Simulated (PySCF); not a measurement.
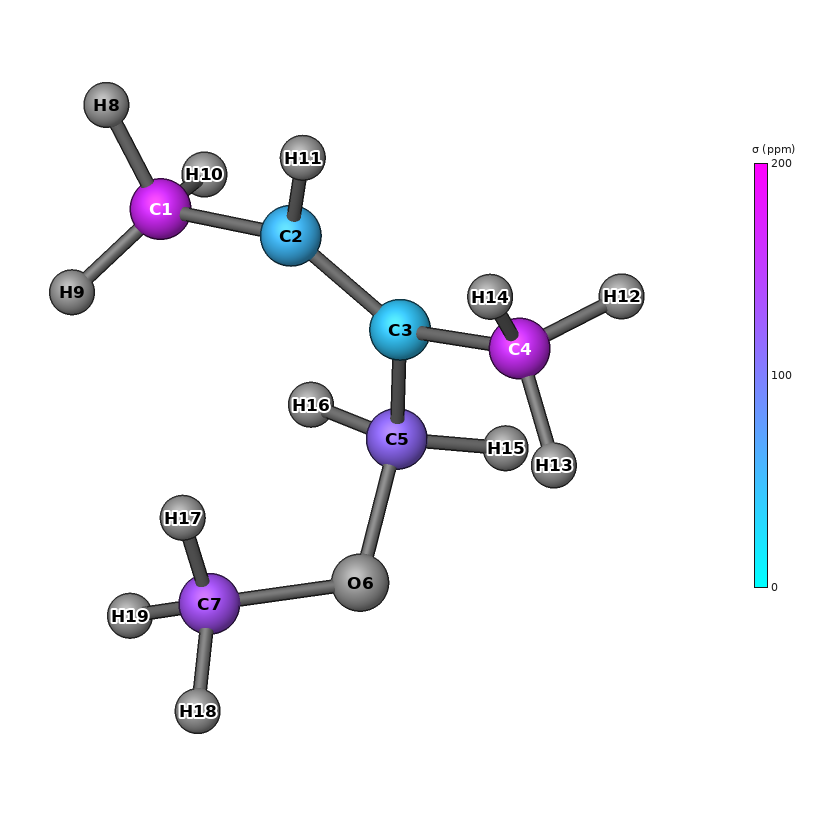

Atoms are coloured by their isotropic NMR shieldings (C only, the others grey). Geometry: a frame of a GFN2-xTB molecular-dynamics simulation, not a minimum. Level of theory: GIAO PBE0/pcSseg-1 NMR shielding, non-relativistic, gas phase (PySCF 2.14.0).

Give the isotropic NMR shieldings of the C atoms atom by atom.

```json
{"atom": "C1", "σ (ppm)": "167.3"}
{"atom": "C2", "σ (ppm)": "51.2"}
{"atom": "C3", "σ (ppm)": "42.2"}
{"atom": "C4", "σ (ppm)": "162.5"}
{"atom": "C5", "σ (ppm)": "114.9"}
{"atom": "C7", "σ (ppm)": "133.6"}
```

Cost: the PBE0/pcSseg-1 NMR shielding run behind this (19 atoms in its input) needed 60 s of wall time on one thread (processor not recorded).
